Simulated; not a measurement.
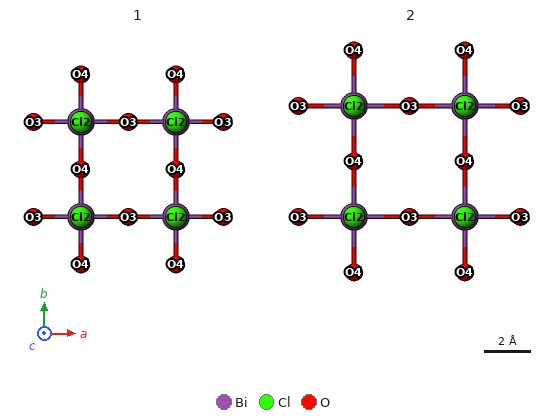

Two geometries of a crystal of BiClO2 (a generated structure, set up in P4/mmm), drawn at one scale. One is the start of a relaxation, the other its converged end. The picture is a ball-and-stick view of the cell of the calculation, seen along the c axis.

The calculation used DFT PBE, scalar-relativistic, plane waves, PAW. (plane-wave cutoff 420 eV; k-point mesh 10 × 10 × 10; occupations gaussian; smearing width 0.1 eV; no spin polarisation; cell and atoms relaxed; force threshold 0.01 eV/Å; at most 80 steps)

Question: Which one is relaxed?

Answer: Structure 1 is the relaxed one. Over 7 accepted moves (9 points after the start) the energy falls by 552 meV per atom. All forces vanish by symmetry, so only the cell relaxes. Pressure: −2.41 GPa at the start and 0.01 GPa at the end. At 2 points the geometry stayed and the basis and grid were re-selected for the new cell (energy shift of 2.6 meV per atom at most each time). No atom moves by more than 0.005 Å relative to the cell. The volume changes by −19.0 %, with a = b 4.862 → 4.162 Å (−14.4 %), c 4.862 → 5.374 Å (+10.5 %). Among the contacts that change: Bi–O 2.431 → 2.081 Å, Bi–Cl 2.431 → 2.687 Å. The space group stays P4/mmm (No. 123).

The PBE cell relaxation behind this (4 atoms in its input) took 3.3 min of wall time on one thread of Arm Neoverse V1, with a peak memory of 0.56 GiB. The command was `dft run input.yaml --threads 1 --pin off --max-ram 2048MiB --backend cpu --events-out ev --progress --plain --runs-dir out`. The host was shared with other jobs. The program was a development build.
